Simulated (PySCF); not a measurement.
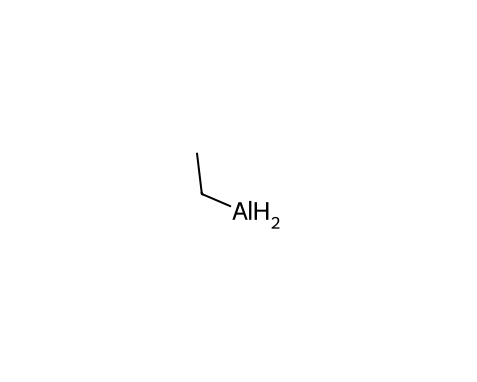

(Drawn from a calculation with PySCF.)

Skeletal drawing of a molecule.

Transcribe the drawing into SMILES.

Answer. C[CH2][AlH2]

Give the formula, hydrogens included.

Answer. C2H7Al.

Time and hardware: the PBE0-D3(BJ)/def2-SVP geometry optimisation behind this (10 atoms in its input) took 12 s (wall time) on one thread (processor not recorded).
